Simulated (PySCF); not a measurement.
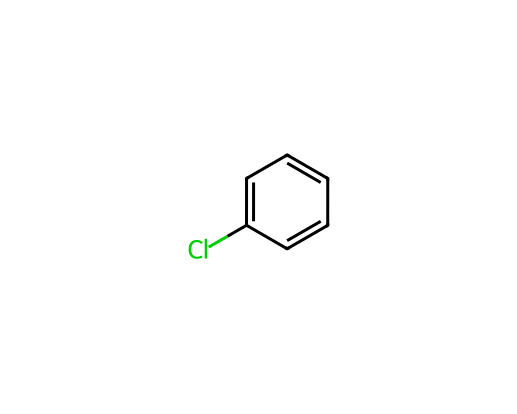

Structural formula above. The geometry was computed by an optimisation with PBE0-D3(BJ)/def2-SVP. No frequency run is at hand to confirm it as a minimum.

What does the molecule look like in three dimensions?

The molecule is C6H5Cl. SMILES: `Clc1ccccc1`. Independent rings (smallest set): 1 of 6 members, 1 of them aromatic. Among its groups: C–Cl bond. This geometry has C2v symmetry. All atoms lie on one plane. Coordination: 6 C trigonal planar.

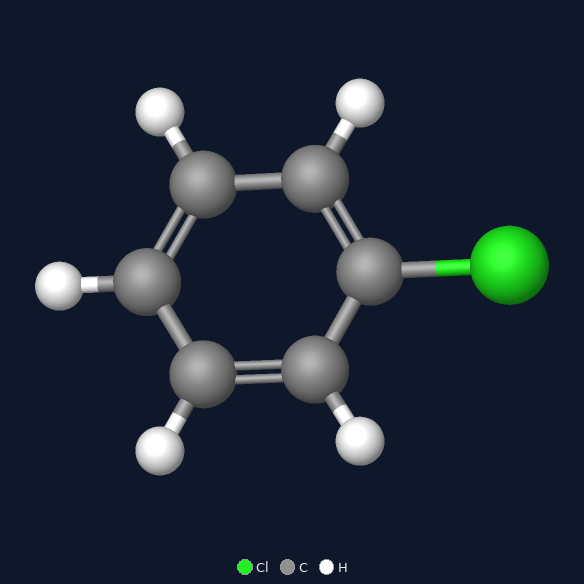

Cost: the PBE0-D3(BJ)/def2-SVP geometry optimisation behind this (12 atoms in its input) took 34 s on one thread (processor not recorded).
